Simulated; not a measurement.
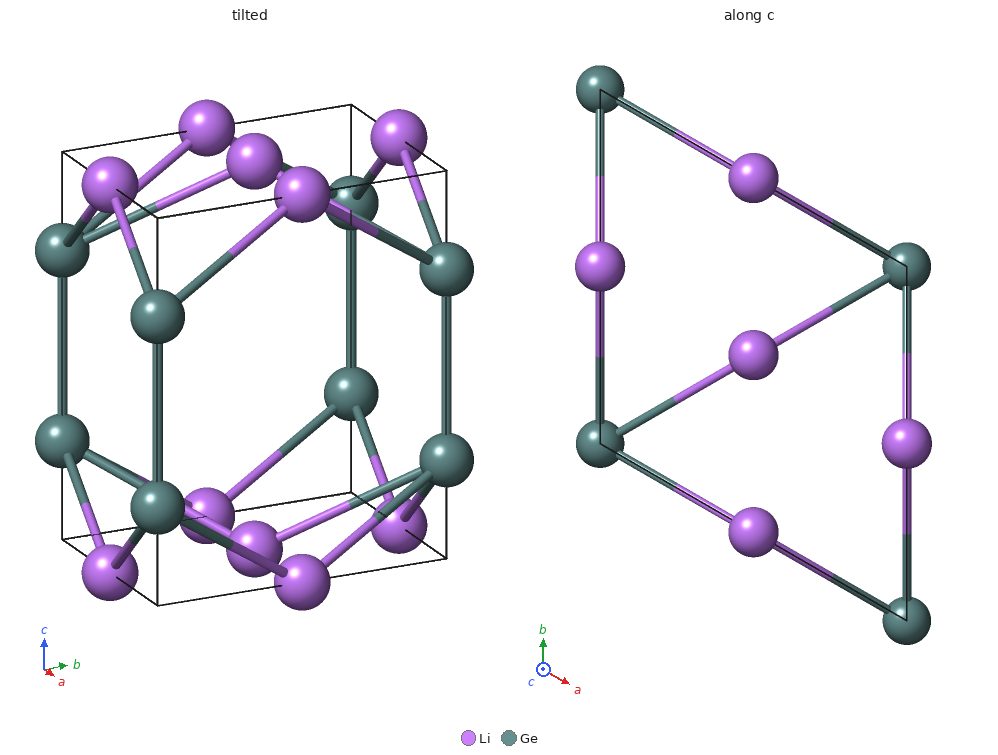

Structure drawing (ball-and-stick), viewed slightly off an axis and along the c axis. Lines trace the edges of the conventional unit cell. Cell: a = 5.14 Å, b = 5.14 Å, c = 5.06 Å, α = 90.00°, β = 90.00°, γ = 120.00°.

Source of the structure: a random cell made by a generator, so it need not be a real form of the compound. Earlier steps of the study may have refined or changed the cell and positions. The program was used for an electronic-structure calculation on it.

Describe the arrangement of the atoms.

Answer. Its composition is Li3Ge2. Space group: P6/mmm (No. 191). Lattice: primitive hexagonal. Atoms per cell: 5 (3 Li, 2 Ge). About every Ge there are six Li and two Ge (about 2.9 Å to Li, 2.5 to 2.6 Å to Ge). With all bonds counted the structure is a three-dimensional framework. Leaving out the bonds to Li, what remains is Ge chains along [001].

All computed values are from DFT PBE, scalar-relativistic, plane waves, PAW. Settings: plane waves up to 420 eV, a 12×12×8 k-point mesh, Gaussian smearing of 0.1 eV, no spin polarisation.

Classify it as metallic or gapped, with the value.

Answer. A metal: bands cross the Fermi level.

What does a Bader analysis give?

Answer. Li +0.80 e; Ge -1.20 e.

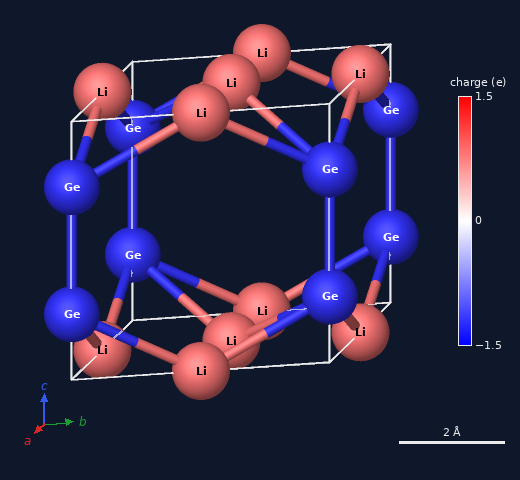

The atoms coloured by those charges. The run's cell of 5 atoms is drawn.

Are forces and stress small enough to call this relaxed?

Answer. Yes. All forces vanish to within 0.01 eV/Å. The pressure is 0.0 GPa, close to zero.

Timing: the PBE single point behind this (5 atoms in its input) needed 1.9 min on one thread of Arm Neoverse V1, with a peak memory of 0.61 GiB. Command: `dft run input.yaml --threads 1 --pin off --max-ram 2048MiB --backend cpu --events-out ev --progress --plain --runs-dir out`. The host was shared with other jobs. The program was a development build.
